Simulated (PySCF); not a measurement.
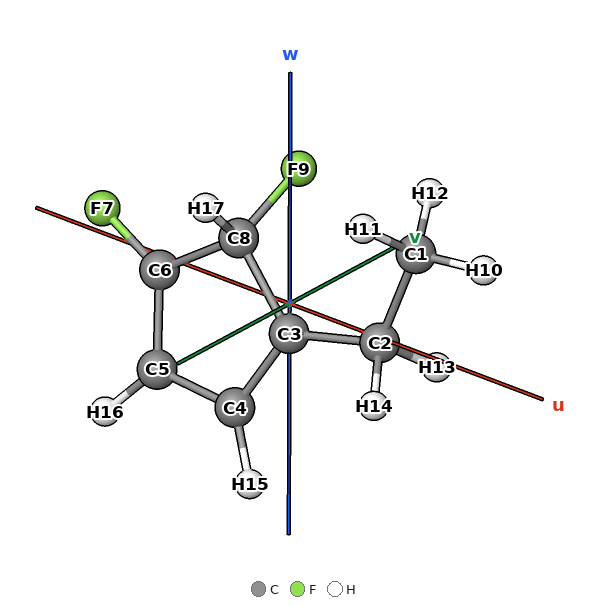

The lines u, v and w are the principal axes of the g tensor. State: charge +1, doublet. Computed geometry: GFN2-xTB optimisation. No frequency run is at hand to confirm it as a minimum. Method: UKS B3LYP, pcH-1 on C F H, non-relativistic, mean-field spin-orbit, GIAO (PySCF 2.14.0).

Question: Along which axis does g lie farthest from the free-electron value?

Answer: Along w: the shift is 1705 ppm.

Give the principal values and shifts.

```
axis        g  shift (ppm)
   u  2.00332          998
   v  2.00244          116
   w  2.00402         1705
```

The PySCF run behind this (17 atoms in its input) took 1.9 min (wall time) on one thread of Arm Neoverse V1, with a peak memory of 1.1 GiB. The host was shared with other jobs, which can slow a run.
